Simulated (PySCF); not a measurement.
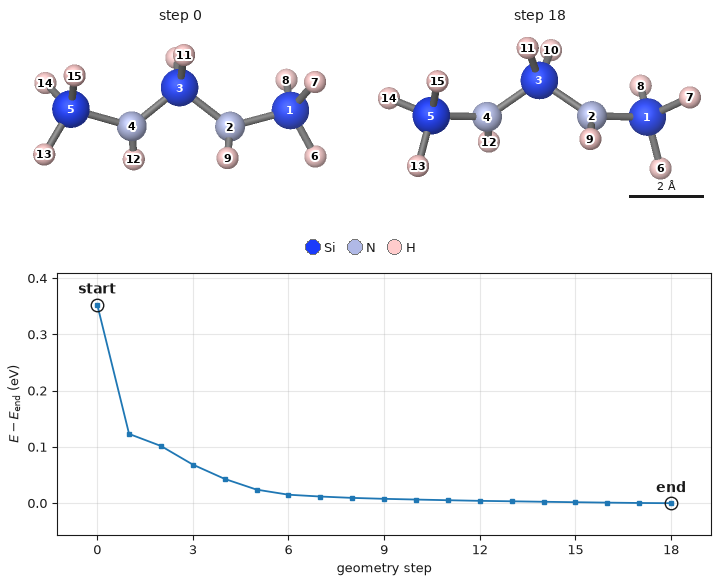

First and last geometry of a relaxation of Si3N2H10, with the history of the run. The picture is a ball-and-stick view, seen at a tilt.

The start comes from GFN2-xTB. Its atoms were then displaced at random by about 0.01 Å.

The calculation used PBE0-D3(BJ)/def2-SVP geometry optimisation, gas phase in PySCF. 

What do the curves and the structures tell?

Answer. It converged. The atom that moves furthest after the best rigid fit is H12 (0.95 Å). Largest moves by element: H 0.95 Å, N 0.55 Å, Si 0.19 Å. Near-neighbour distances that change, for instance: Si1–H6 1.444 → 1.497 Å, Si3–N4 1.688 → 1.738 Å, Si1–H7 1.455 → 1.497 Å, Si5–H13 1.461 → 1.497 Å. Bond angles that change, for instance: N2–Si3–N4 104.1° → 111.8°, N2–Si1–H6 105.7° → 111.1°, H6–Si1–H7 112.1° → 107.0°. Among other motions, groups turn about N2–Si3 by about 40°, Si3–N4 by about 40°, N4–Si5 by about 35°. The energy falls by 0.353 eV in 18 geometry steps.

The PBE0-D3(BJ)/def2-SVP geometry optimisation behind this (15 atoms in its input) took 3.7 min on one thread of Arm Neoverse N1, with a peak memory of 0.5 GiB. The host was shared, so the time is rough.
